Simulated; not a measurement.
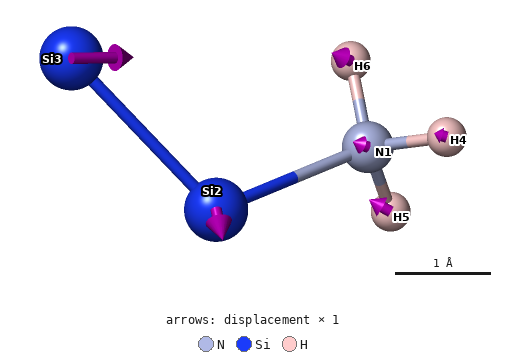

This is a relaxation of Si2NH3. The starting structure is drawn; purple arrows show the displacements, at their true length. The two geometries are superimposed by the best rigid fit.

Style: ball-and-stick. Shown at a tilt.

All numbers below come from RKS PBE0-D4/def2-TZVP. Set-up: force threshold 0.005 eV/Å; at most 200 steps.

Question: What happened in the run?

Answer: The largest move after the best rigid fit is that of Si3, 0.80 Å. Largest moves by element: Si 0.80 Å, H 0.27 Å, N 0.18 Å. Near-neighbour distances that change, for instance: N1–Si2 2.052 → 2.125 Å, N1–H4 1.031 → 1.014 Å, N1–H6 1.028 → 1.032 Å, Si2–Si3 2.211 → 2.207 Å. Bond angles that change, for instance: N1–Si2–Si3 110.0° → 72.9°, Si2–N1–H6 112.6° → 121.2°, Si2–N1–H5 110.8° → 105.9°. Over 11 geometry steps the energy falls by 2.23 kcal/mol. The largest force component goes from 0.61 to 0.0049 eV/Å.

Cost: the PBE0-D4/def2-TZVP run behind this (6 atoms in its input) took 26 s (wall time) on 2 threads of Arm Neoverse V1. The command was `dft run in.yaml --threads 2 --pin off --events-out ev --progress --plain --max-ram 4352MiB`. The host was shared, so the time is rough. The program was a development build.
